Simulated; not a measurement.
**Sr$_{8}$Hf$_{8}$O$_{23}$H: geometry relaxation (part 1 of 3)**

System: Sr$_{8}$Hf$_{8}$O$_{23}$H (defect cell, 40 atoms in the cell).
Method: DFT, PBEsol, PAW, plane waves.

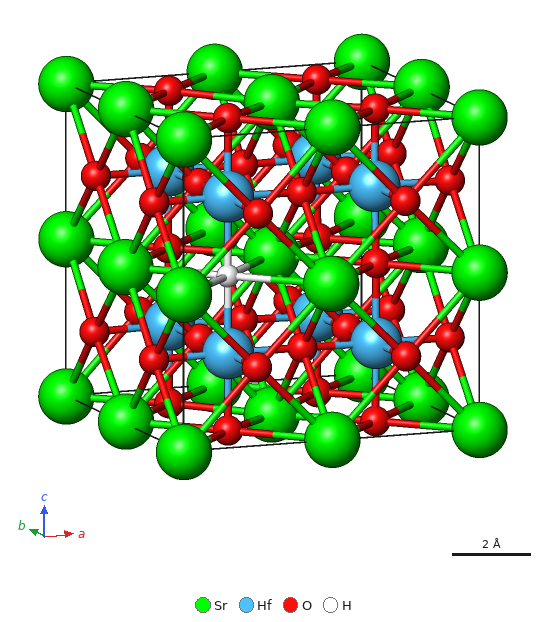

*The input geometry (ball-and-stick view of the cell of the calculation, seen slightly off an axis).*

## Input
```yaml
crystal:
  lattice:
    - [8.211132, 0.000000, 0.000000]
    - [0.000000, 8.211132, 0.000000]
    - [0.000000, 0.000000, 8.211132]
  atoms:
    - { symbol: Sr, position: [0.002064, 0.000906, 0.997137] }
    - { symbol: Sr, position: [0.001339, 0.998752, 0.500785] }
    - { symbol: Sr, position: [0.003386, 0.496745, 0.006331] }
    - { symbol: Sr, position: [0.001100, 0.496694, 0.500662] }
    - { symbol: Sr, position: [0.503862, 0.000556, 0.000602] }
    - { symbol: Sr, position: [0.500904, 0.002972, 0.499557] }
    - { symbol: Sr, position: [0.497784, 0.499996, 0.993339] }
    - { symbol: Sr, position: [0.498892, 0.504788, 0.504542] }
    - { symbol: Hf, position: [0.250715, 0.251204, 0.251387], spin: 0.333 }
    - { symbol: Hf, position: [0.249014, 0.247482, 0.753552], spin: 0.333 }
    - { symbol: Hf, position: [0.251065, 0.755138, 0.253200] }
    - { symbol: Hf, position: [0.247209, 0.751523, 0.747764] }
    - { symbol: Hf, position: [0.750841, 0.249983, 0.248891] }
    - { symbol: Hf, position: [0.746206, 0.252300, 0.751930] }
    - { symbol: Hf, position: [0.750023, 0.749802, 0.247074] }
    - { symbol: Hf, position: [0.744916, 0.752434, 0.750635] }
    - { symbol: O, position: [0.250480, 0.251114, 0.004115] }
    - { symbol: O, position: [0.251141, 0.752113, 0.001971] }
    - { symbol: O, position: [0.245323, 0.746654, 0.500216] }
    - { symbol: O, position: [0.748106, 0.248969, 0.999476] }
    - { symbol: O, position: [0.750835, 0.249106, 0.504485] }
    - { symbol: O, position: [0.750914, 0.752683, 0.002221] }
    - { symbol: O, position: [0.753239, 0.748662, 0.495943] }
    - { symbol: O, position: [0.998656, 0.247155, 0.249374] }
    - { symbol: O, position: [0.001985, 0.253315, 0.750873] }
    - { symbol: O, position: [0.997913, 0.751487, 0.248230] }
    - { symbol: O, position: [0.000913, 0.746853, 0.748249] }
    - { symbol: O, position: [0.500264, 0.246962, 0.252594] }
    - { symbol: O, position: [0.499081, 0.250222, 0.749669] }
    - { symbol: O, position: [0.498656, 0.748658, 0.251988] }
    - { symbol: O, position: [0.498261, 0.746195, 0.748711] }
    - { symbol: O, position: [0.248185, 0.999523, 0.251197] }
    - { symbol: O, position: [0.250232, 0.995707, 0.743602] }
    - { symbol: O, position: [0.253559, 0.500846, 0.252776] }
    - { symbol: O, position: [0.249854, 0.500338, 0.751284] }
    - { symbol: O, position: [0.754359, 0.003115, 0.249662] }
    - { symbol: O, position: [0.750244, 0.998628, 0.748468] }
    - { symbol: O, position: [0.751753, 0.501268, 0.252143] }
    - { symbol: O, position: [0.750690, 0.503391, 0.752163] }
    - { symbol: H, position: [0.248374, 0.247166, 0.499760], spin: 0.333 }
  symmetry: { detect: false }
kpoints:
  mp_grid: { grid: [1, 1, 1], shift: [0.25, 0.25, 0.25] }
hamiltonian:
  xc: pbesol
magnetization:
  spin_polarized: true
scf:
  occupations: { method: fermi_dirac, width: 0.01 }
relax:
  f_tol: 0.03
  max_steps: 80
  escape_saddle: false
  adjacent_minimum: "off"
output:
  forces: true
  eigenvalues: true
  populations: true
```

Launched with:
```bash
dft run in.yaml --threads 8 --pin off --max-ram 17100MiB --runs-dir r --events-out ev --progress --plain
```

## Log
```
Pseudopotentials: kind: paw
Functional definition: PBEsol
  exchange = pbesol_x
  correlation = pbesol_c
Crystal: 40 atoms, lattice volume = 553.617 Å³
Basis set: ecut = 420 eV, 10827 PW (Γ), exchange–correlation on 120×120×120 points (8 copies of the dense FFT grid, shifted against one another)
Bands: 257, of which v1, the nominal top of the filled ones, is band 214 counted from 1 (213 counted from 0)
Symmetry: 1 space group operations
k-points: 1
Non-local potential: Sr, projectors of the file, l = 0: 3, l = 1: 2, l = 2: 2
Non-local potential: Hf, projectors of the file, l = 0: 3, l = 1: 2, l = 2: 2, l = 3: 3
Non-local potential: O, projectors of the file, l = 0: 2, l = 1: 2, l = 2: 1
Non-local potential: H, projectors of the file, l = 0: 2, l = 1: 1
PAW form: soft (Blöchl's): semilocal exchange-correlation on the pseudo side does not see the compensation charge
PAW frozen core: Sr, regenerated for the run's functional, and the local potential with it (the file was generated under x = pbe(κ = 0.804, μ = 0.2195149727645171), c = pbe(β = 0.06672455060314922))
PAW frozen core: Hf, regenerated for the run's functional, and the local potential with it (the file was generated under x = pbe(κ = 0.804, μ = 0.2195149727645171), c = pbe(β = 0.06672455060314922))
PAW frozen core: O, regenerated for the run's functional, and the local potential with it (the file was generated under x = pbe(κ = 0.804, μ = 0.2195149727645171), c = pbe(β = 0.06672455060314922))
PAW one-centre angular grid: Sr, 110 points (default); XC on 64 Gauss nodes
PAW one-centre angular grid: Hf, 590 points (default); XC on 64 Gauss nodes
PAW one-centre angular grid: O, 110 points (default); XC on 64 Gauss nodes
PAW one-centre angular grid: H, 110 points (default); XC on 64 Gauss nodes
Initial density: superposition of atomic densities (chi_scale 0.1, normalization cell, long waves kept (reshape's long-wave potential 0.25 eV rms))
Starting moments: Σ|m| = 0.999 μB on 3 of 40 sites
Initial wavefunctions: pseudopotential atomic-orbital guess
Functional: x = pbesol(κ = 0.804, μ = 0.12345679012345678), c = pbesol(β = 0.046)
SCF iter   1: F=—  HF=-165718.496147 eV  |F-HF|=—  |Δ(HF+E_count)|=         —  Δρ=4.86e-2 (↑4.77e-2 ↓4.86e-2)  dr2=4.92e1  dr2_m=5.52e-2  M=1.000 μB ∫|m|=1.051 μB  β_m=0.30  ethr=3.10e-3  ⟨swp⟩=7.0  Hψ=2087  notcnv=0  defer=34
Mixer restart at iter 1: flushing history
preconditioner: auto → Resta (q_TF=auto, 2.613 Å⁻¹)  ε∞=4.8  [insulator: Δε(μ)=0.090 eV  Ē_g=14.984 eV  σ=0.010 eV  W_gap=0.98  n_scr=170 (ndim 8)  ℏωp=29.4 eV  f_vac=0.000  D(μ)=2.18/eV (n_scr^D=6)  ε∞_Penn≈4.8]
spin=Collinear: Resta preconditioning applied to the charge; magnetization (m = ρ↑ − ρ↓) channel mixes plain (no charge-response kernel on spin).
SCF iter   2: F=—  HF=-165709.845343 eV  |F-HF|=—  |Δ(HF+E_count)|=    8.65e0  Δρ=2.33e-2 (↑2.24e-2 ↓2.33e-2)  dr2=1.21e1  dr2_m=3.35e-2  M=1.000 μB ∫|m|=1.043 μB  β_m=0.40  ethr=3.10e-3  ⟨swp⟩=3.0  Hψ=878  notcnv=0  defer=70
SCF iter   3: F=—  HF=-165707.191837 eV  |F-HF|=—  |Δ(HF+E_count)|=    2.65e0  Δρ=1.08e-2 (↑1.03e-2 ↓1.08e-2)  dr2=2.76e0  dr2_m=1.07e-2  M=1.000 μB ∫|m|=1.048 μB  β_m=0.57  ethr=2.84e-3  ⟨swp⟩=3.0  Hψ=751  notcnv=0  defer=72
SCF iter   4: F=—  HF=-165706.665476 eV  |F-HF|=—  |Δ(HF+E_count)|=   5.26e-1  Δρ=3.08e-3 (↑3.08e-3 ↓3.01e-3)  dr2=1.38e-1  dr2_m=6.07e-4  M=1.000 μB ∫|m|=1.071 μB  β_m=0.68  ethr=6.45e-4  ⟨swp⟩=3.0  Hψ=1009  notcnv=0  defer=72
SCF iter   5: F=—  HF=-165706.741991 eV  |F-HF|=—  |Δ(HF+E_count)|=         —  Δρ=1.36e-3 (↑1.36e-3 ↓1.36e-3)  dr2=3.77e-2  dr2_m=7.45e-5  M=1.000 μB ∫|m|=1.077 μB  β_m=0.68  ethr=3.24e-5  ⟨swp⟩=2.0  Hψ=821  notcnv=0  defer=72
Mixer restart at iter 5: flushing history
SCF iter   6: F=—  HF=-165706.741500 eV  |F-HF|=—  |Δ(HF+E_count)|=   4.91e-4  Δρ=9.93e-4 (↑9.93e-4 ↓9.75e-4)  dr2=1.47e-2  dr2_m=2.31e-5  M=1.000 μB ∫|m|=1.080 μB  β_m=0.61  ethr=8.83e-6  ⟨swp⟩=3.0  Hψ=968  notcnv=0  defer=72
SCF iter   7: F=—  HF=-165706.738570 eV  |F-HF|=—  |Δ(HF+E_count)|=   2.93e-3  Δρ=3.97e-4 (↑3.97e-4 ↓3.91e-4)  dr2=3.02e-3  dr2_m=8.73e-6  M=1.000 μB ∫|m|=1.081 μB  β_m=0.72  ethr=3.45e-6  ⟨swp⟩=2.0  Hψ=956  notcnv=0  defer=72
SCF iter   8: F=—  HF=-165706.739958 eV  |F-HF|=—  |Δ(HF+E_count)|=   1.39e-3  Δρ=2.24e-4 (↑2.13e-4 ↓2.24e-4)  dr2=1.10e-3  dr2_m=1.10e-6  M=1.000 μB ∫|m|=1.083 μB  β_m=0.64  ethr=7.06e-7  ⟨swp⟩=2.0  Hψ=771  notcnv=0  defer=72
SCF iter   9: F=—  HF=-165706.740035 eV  |F-HF|=—  |Δ(HF+E_count)|=   7.61e-5  Δρ=5.95e-5 (↑5.95e-5 ↓5.63e-5)  dr2=9.90e-5  dr2_m=4.83e-7  M=1.000 μB ∫|m|=1.084 μB  β_m=0.82  ethr=2.59e-7  ⟨swp⟩=2.0  Hψ=861  notcnv=0  defer=72
SCF iter  10: F=—  HF=-165706.740088 eV  |F-HF|=—  |Δ(HF+E_count)|=   5.35e-5  Δρ=2.53e-5 (↑2.53e-5 ↓2.49e-5)  dr2=1.27e-5  dr2_m=3.17e-8  M=1.000 μB ∫|m|=1.084 μB  β_m=0.77  ethr=2.32e-8  ⟨swp⟩=2.0  Hψ=862  notcnv=0  defer=72
SCF iter  11: F=-165706.740088 eV  HF=-165706.740090 eV  |F-HF|=2.14e-6  |Δ(HF+E_count)|=   1.80e-6  Δρ=9.77e-6 (↑9.77e-6 ↓9.32e-6)  dr2=2.07e-6  dr2_m=2.04e-8  M=1.000 μB ∫|m|=1.084 μB  ethr=2.97e-9  ⟨swp⟩=14.0  Hψ=2898  notcnv=0
SCF 1 converged in 11 iterations: F = -165706.740088 eV  dr2 = 2.07e-6
  greatest PAW one-centre occupation: 0.999 electrons in one spin orbital (limit 2), on the Hf atom at site 14 (counted from 0), in its partial waves of l = 0
relax step   1: F+E_penalty+E_count = -165706.74008767 eV  Δ(F+E_penalty+E_count) = +0.000e0 eV  max|allowed force component| = 1.274e0 eV/Å  Δτ_max = 0.0000 Å  (11 SCF iters, dr2 threshold 2.25e-5 eV, accepted)
Initial density: handed on by an earlier stage of this run
Starting moments: Σ|m| = 0.999 μB on 3 of 40 sites; this step starts from the density that it was given
Initial wavefunctions: those handed on with the density
iter 1 solved again at ethr=2.88e-4 eV; its pass at ethr=3.10e-3 eV (dr2=1.23e0 eV) is discarded
SCF iter   1: F=—  HF=-165707.184175 eV  |F-HF|=—  |Δ(HF+E_count)|=         —  Δρ=5.95e-3 (↑5.95e-3 ↓4.94e-3)  dr2=1.27e0  dr2_m=1.86e-2  M=0.979 μB ∫|m|=1.075 μB  β_m=0.30  ethr=2.88e-4  ⟨swp⟩=3.5  Hψ=1690  notcnv=0  defer=72
preconditioner: auto → Resta (q_TF=auto, 2.613 Å⁻¹)  ε∞=5.2  [insulator: Δε(μ)=0.074 eV  Ē_g=14.331 eV  σ=0.010 eV  W_gap=0.95  n_scr=170 (ndim 8)  ℏωp=29.4 eV  f_vac=0.014  D(μ)=5.97/eV (n_scr^D=26)  ε∞_Penn≈5.2]
spin=Collinear: Resta preconditioning applied to the charge; magnetization (m = ρ↑ − ρ↓) channel mixes plain (no charge-response kernel on spin).
SCF iter   2: F=—  HF=-165707.045132 eV  |F-HF|=—  |Δ(HF+E_count)|=   1.39e-1  Δρ=3.79e-3 (↑3.79e-3 ↓3.30e-3)  dr2=5.53e-1  dr2_m=6.27e-3  M=0.998 μB ∫|m|=1.086 μB  β_m=0.56  ethr=2.88e-4  ⟨swp⟩=2.5  Hψ=527  notcnv=0  defer=72
SCF iter   3: F=—  HF=-165706.916702 eV  |F-HF|=—  |Δ(HF+E_count)|=   1.28e-1  Δρ=1.03e-3 (↑1.03e-3 ↓1.01e-3)  dr2=2.98e-2  dr2_m=1.13e-4  M=1.000 μB ∫|m|=1.100 μB  β_m=0.56  ethr=1.29e-4  ⟨swp⟩=3.0  Hψ=843  notcnv=0  defer=72
SCF iter   4: F=—  HF=-165706.912253 eV  |F-HF|=—  |Δ(HF+E_count)|=   4.45e-3  Δρ=5.42e-4 (↑5.42e-4 ↓4.46e-4)  dr2=4.92e-3  dr2_m=1.96e-4  M=1.000 μB ∫|m|=1.104 μB  β_m=0.69  ethr=6.99e-6  ⟨swp⟩=3.0  Hψ=936  notcnv=0  defer=72
SCF iter   5: F=—  HF=-165706.913231 eV  |F-HF|=—  |Δ(HF+E_count)|=   9.78e-4  Δρ=2.12e-4 (↑2.12e-4 ↓1.46e-4)  dr2=9.67e-4  dr2_m=3.42e-5  M=1.000 μB ∫|m|=1.104 μB  β_m=0.69  ethr=1.15e-6  ⟨swp⟩=2.0  Hψ=956  notcnv=0  defer=72
SCF iter   6: F=—  HF=-165706.913129 eV  |F-HF|=—  |Δ(HF+E_count)|=   1.02e-4  Δρ=9.45e-5 (↑9.45e-5 ↓6.93e-5)  dr2=2.18e-4  dr2_m=3.42e-6  M=1.000 μB ∫|m|=1.103 μB  β_m=0.72  ethr=2.26e-7  ⟨swp⟩=2.0  Hψ=940  notcnv=0  defer=72
relax step   2: F+E_penalty+E_count = -165706.91310213 eV  Δ(F+E_penalty+E_count) = -1.730e-1 eV  max|allowed force component| = 8.004e-1 eV/Å  Δτ_max = 0.1940 Å  (9 SCF iters, dr2 threshold 1.00e-4 eV, accepted)
preconditioner: auto → Resta (q_TF=auto, 2.613 Å⁻¹)  ε∞=5.2  [insulator: Δε(μ)=0.169 eV  Ē_g=14.311 eV  σ=0.010 eV  W_gap=1.00  n_scr=170 (ndim 8)  ℏωp=29.4 eV  f_vac=0.013  D(μ)=0.04/eV (n_scr^D=0)  ε∞_Penn≈5.2]
spin=Collinear: Resta preconditioning applied to the charge; magnetization (m = ρ↑ − ρ↓) channel mixes plain (no charge-response kernel on spin).
relax step   3: F+E_penalty+E_count = -165707.12547306 eV  Δ(F+E_penalty+E_count) = -2.124e-1 eV  max|allowed force component| = 4.666e-1 eV/Å  Δτ_max = 0.2000 Å  (8 SCF iters, dr2 threshold 4.00e-5 eV, accepted)
preconditioner: auto → Resta (q_TF=auto, 2.613 Å⁻¹)  ε∞=5.2  [insulator: Δε(μ)=0.219 eV  Ē_g=14.312 eV  σ=0.010 eV  W_gap=1.00  n_scr=170 (ndim 8)  ℏωp=29.4 eV  f_vac=0.012  D(μ)=0.00/eV (n_scr^D=0)  ε∞_Penn≈5.2]
spin=Collinear: Resta preconditioning applied to the charge; magnetization (m = ρ↑ − ρ↓) channel mixes plain (no charge-response kernel on spin).
relax step   4: F+E_penalty+E_count = -165707.54627685 eV  Δ(F+E_penalty+E_count) = -4.208e-1 eV  max|allowed force component| = 5.650e-1 eV/Å  Δτ_max = 0.1742 Å  (7 SCF iters, dr2 threshold 7.40e-5 eV, accepted)
preconditioner: auto → Resta (q_TF=auto, 2.613 Å⁻¹)  ε∞=5.2  [insulator: Δε(μ)=0.236 eV  Ē_g=14.299 eV  σ=0.010 eV  W_gap=1.00  n_scr=170 (ndim 8)  ℏωp=29.4 eV  f_vac=0.009  D(μ)=0.00/eV (n_scr^D=0)  ε∞_Penn≈5.2]
spin=Collinear: Resta preconditioning applied to the charge; magnetization (m = ρ↑ − ρ↓) channel mixes plain (no charge-response kernel on spin).
relax step   5: F+E_penalty+E_count = -165707.99399456 eV  Δ(F+E_penalty+E_count) = -4.477e-1 eV  max|allowed force component| = 5.975e-1 eV/Å  Δτ_max = 0.1957 Å  (8 SCF iters, dr2 threshold 1.00e-4 eV, accepted)
preconditioner: auto → Resta (q_TF=auto, 2.613 Å⁻¹)  ε∞=5.2  [insulator: Δε(μ)=0.211 eV  Ē_g=14.353 eV  σ=0.010 eV  W_gap=1.00  n_scr=170 (ndim 8)  ℏωp=29.4 eV  f_vac=0.008  D(μ)=0.01/eV (n_scr^D=0)  ε∞_Penn≈5.2]
spin=Collinear: Resta preconditioning applied to the charge; magnetization (m = ρ↑ − ρ↓) channel mixes plain (no charge-response kernel on spin).
relax step   6: F+E_penalty+E_count = -165708.14345890 eV  Δ(F+E_penalty+E_count) = -1.495e-1 eV  max|allowed force component| = 3.285e-1 eV/Å  Δτ_max = 0.1286 Å  (7 SCF iters, dr2 threshold 1.00e-4 eV, accepted)
preconditioner: auto → Resta (q_TF=auto, 2.613 Å⁻¹)  ε∞=5.2  [insulator: Δε(μ)=0.252 eV  Ē_g=14.355 eV  σ=0.010 eV  W_gap=1.00  n_scr=170 (ndim 8)  ℏωp=29.4 eV  f_vac=0.007  D(μ)=0.00/eV (n_scr^D=0)  ε∞_Penn≈5.2]
spin=Collinear: Resta preconditioning applied to the charge; magnetization (m = ρ↑ − ρ↓) channel mixes plain (no charge-response kernel on spin).
relax step   7: F+E_penalty+E_count = -165708.23088050 eV  Δ(F+E_penalty+E_count) = -8.742e-2 eV  max|allowed force component| = 2.498e-1 eV/Å  Δτ_max = 0.2000 Å  (6 SCF iters, dr2 threshold 3.26e-5 eV, accepted)
preconditioner: auto → Resta (q_TF=auto, 2.613 Å⁻¹)  ε∞=5.2  [insulator: Δε(μ)=0.332 eV  Ē_g=14.361 eV  σ=0.010 eV  W_gap=1.00  n_scr=170 (ndim 8)  ℏωp=29.4 eV  f_vac=0.008  D(μ)=0.00/eV (n_scr^D=0)  ε∞_Penn≈5.2]
spin=Collinear: Resta preconditioning applied to the charge; magnetization (m = ρ↑ − ρ↓) channel mixes plain (no charge-response kernel on spin).
```

A run of the PBEsol relaxation behind this (40 atoms in its input) took 20 s of wall time on one NVIDIA GB300 GPU, with 8 threads of Arm Neoverse V2. The host was shared, so the time is rough. The program was a development build.
